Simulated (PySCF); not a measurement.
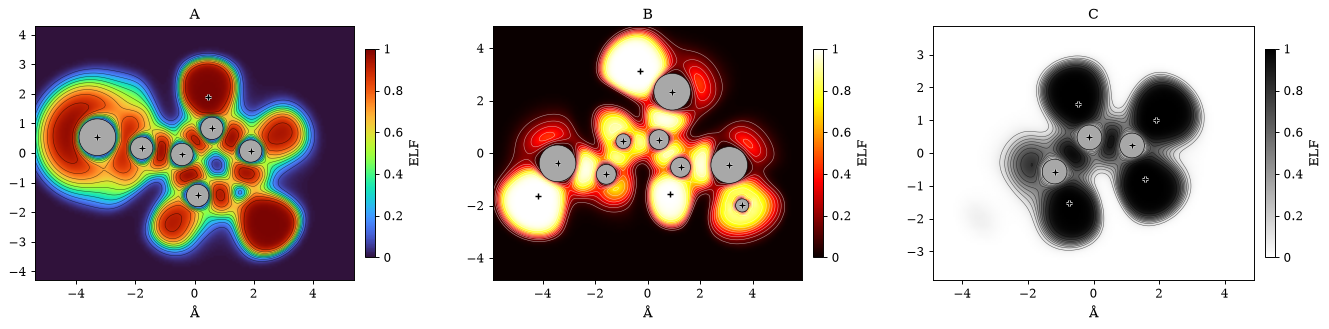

The electron localisation function of 3 systems, each on a plane through atoms (crosses mark nuclei in the plane; grey discs cover the cores).

These are results of PBE0/pcSseg-1, SCF density, gas phase, non-relativistic in PySCF, not measurements.

System 1: C$_{6}$H$_{7}$P (SMILES P#CC1=CCCC1), the plane of atoms C2, C3 and C7. Geometry: GFN2-xTB, normal-mode sample at 300 K.

| atom | x (Å) | y (Å) | z (Å) |
| --- | --- | --- | --- |
| P | 3.7888 | 0.8230 | -0.7391 |
| C | 2.2875 | 0.4971 | -0.5478 |
| C | 0.9430 | 0.3347 | -0.2972 |
| C | -0.0482 | 1.2398 | -0.3066 |
| C | -1.3610 | 0.5231 | -0.0263 |
| C | -0.9265 | -0.7736 | 0.6373 |
| C | 0.4063 | -1.0095 | 0.0277 |
| H | 0.0762 | 2.2648 | -0.6783 |
| H | -1.8107 | 0.3374 | -1.0295 |
| H | -2.0500 | 1.1059 | 0.6451 |
| H | -0.7721 | -0.4948 | 1.7239 |
| H | -1.7217 | -1.6139 | 0.7613 |
| H | 1.0932 | -1.6771 | 0.6209 |
| H | 0.1598 | -1.5769 | -0.9211 |

System 2: C$_{4}$H$_{9}$FSi, the plane of atoms C2, C1 and H8. Geometry: GFN2-xTB.

```yaml
atoms:
  - { symbol: C, position_ang: [2.0322, 1.1137, 0.2040] }
  - { symbol: C, position_ang: [1.6132, -0.1302, 0.0593] }
  - { symbol: C, position_ang: [0.5141, -0.7534, 0.8469] }
  - { symbol: Si, position_ang: [-1.0706, -0.9836, -0.1880] }
  - { symbol: C, position_ang: [-1.7999, 0.6761, -0.7270] }
  - { symbol: F, position_ang: [-2.1427, -1.7025, 0.7948] }
  - { symbol: H, position_ang: [2.8218, 1.5259, -0.4008] }
  - { symbol: H, position_ang: [1.6026, 1.7728, 0.9409] }
  - { symbol: H, position_ang: [2.0624, -0.7682, -0.6907] }
  - { symbol: H, position_ang: [0.2924, -0.1387, 1.7213] }
  - { symbol: H, position_ang: [0.8383, -1.7306, 1.2095] }
  - { symbol: H, position_ang: [-0.9098, -1.9381, -1.2793] }
  - { symbol: H, position_ang: [-1.1117, 1.2208, -1.3658] }
  - { symbol: H, position_ang: [-2.0211, 1.3060, 0.1310] }
  - { symbol: H, position_ang: [-2.7258, 0.5379, -1.2779] }
```

System 3: C$_{3}$H$_{11}$FOSi$_{3}$ (SMILES F[SiH2]/C=C(\[SiH3])OC[SiH3]), the plane of atoms O6, C7 and Si8. Geometry: GFN2-xTB.

```xyz
19

F    -3.0048   -2.8118    0.5938
Si   -2.8678   -1.2543    0.1787
C    -1.0410   -0.9099    0.1893
C    -0.4766    0.2678   -0.0980
Si   -1.3711    1.8658   -0.5853
O     0.8637    0.5228   -0.0898
C     1.7766   -0.5132    0.2407
Si    3.4938    0.3050    0.1135
H    -3.4941   -1.1879   -1.1374
H    -3.6275   -0.5507    1.2067
H    -0.4102   -1.7523    0.4539
H    -2.1493    1.6326   -1.8046
H    -0.3485    2.8861   -0.8052
H    -2.2814    2.2610    0.4924
H     1.5657   -0.8913    1.2483
H     1.6597   -1.3523   -0.4557
H     3.5370    1.4152    1.0633
H     4.5002   -0.7062    0.4451
H     3.6660    0.7830   -1.2570
```

> Match each panel to its system.

Panel A is system 1, C$_{6}$H$_{7}$P: the plane holds P, C and H. C–C (1.34 Å): the ELF peaks at about 0.90 between the atoms (a short, multiple covalent bond). Panel B is system 3, C$_{3}$H$_{11}$FOSi$_{3}$: the plane holds F, Si, C, O and H. C–C (1.34 Å): the ELF peaks at about 0.95 between the atoms: a multiple bond. Panel C is system 2, C$_{4}$H$_{9}$FSi: the plane holds C and H. C–C (1.32 Å): the ELF peaks at about 0.95 between the atoms: a short, multiple covalent bond.

Cost: 3 timed runs behind this (PBE0/pcSseg-1 NMR shielding; inputs of 14 to 19 atoms) took 21 to 48 s of wall time each, on one thread of Arm Neoverse V1 or Intel Xeon Platinum 8488C. The hosts were shared with other jobs.
